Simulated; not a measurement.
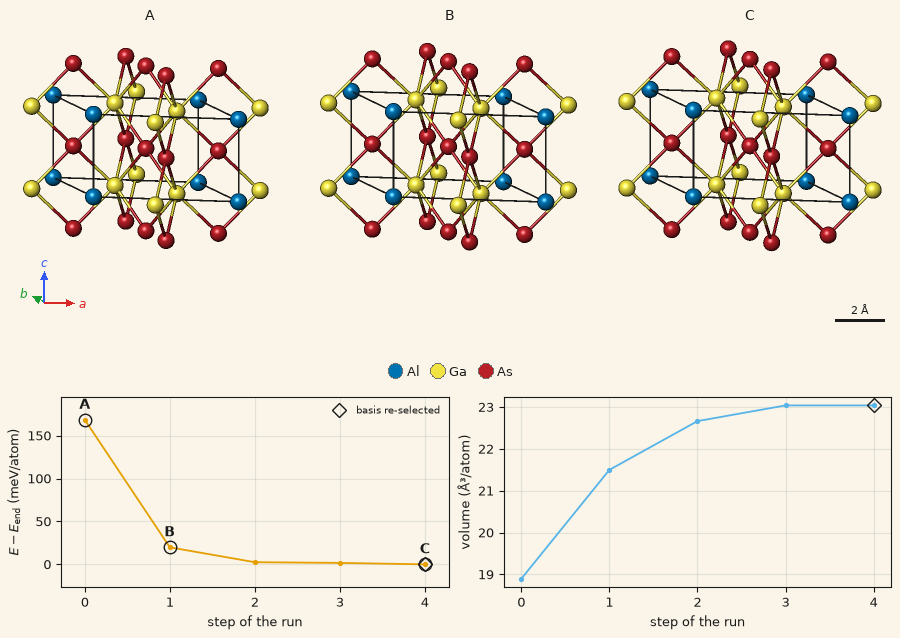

Frames of a relaxation of crystalline AlGa$_{2}$As$_{3}$ (a generated structure, set up in P6/mmm) (coarse preliminary run), marked on the history of the run. A ball-and-stick model of the cell of the calculation, seen slightly off an axis.

All numbers below come from DFT PBE, scalar-relativistic, plane waves, PAW. Settings: plane-wave cutoff 420 eV; k-point mesh 3 × 3 × 6; occupations gaussian; smearing width 0.1 eV; no spin polarisation; cell and atoms relaxed; force threshold 0.04 eV/Å; at most 70 steps.

Describe the path.

Answer. After 3 accepted moves (4 points after the start) the energy has fallen by 168 meV per atom. All forces vanish by symmetry, so only the cell relaxes. Pressure: 15.43 GPa at the start and 0.03 GPa at the end. At 1 point the geometry stayed and the basis and grid were re-selected for the new cell (energy shift of 1.7 meV per atom at most each time). The atoms keep their places relative to the cell (all moves are under 0.005 Å). The drawn cell changes as follows: a = b 6.177 → 6.658 Å (+7.8 %), c 3.431 → 3.601 Å (+4.9 %); the volume changes by +21.9 %. Some distances before and after: As–Ga 2.474 → 2.634 Å. The space group stays P6/mmm (No. 191). Energy changes below include the shifts from bases selected anew. From step 0 to 1: volume +13.8 %, energy −149 meV per atom. From step 1 to 4: volume +7.2 %, energy −19.9 meV per atom.

Cost: the PBE cell relaxation behind this (6 atoms in its input) took 43 s of wall time on one thread of AMD EPYC (Zen 3), with a peak memory of 0.45 GiB. The command was `dft run input.yaml --threads 1 --pin off --max-ram 2560MiB --backend cpu --events-out ev --progress --plain --runs-dir out`. The host was shared, and the program was a development build.
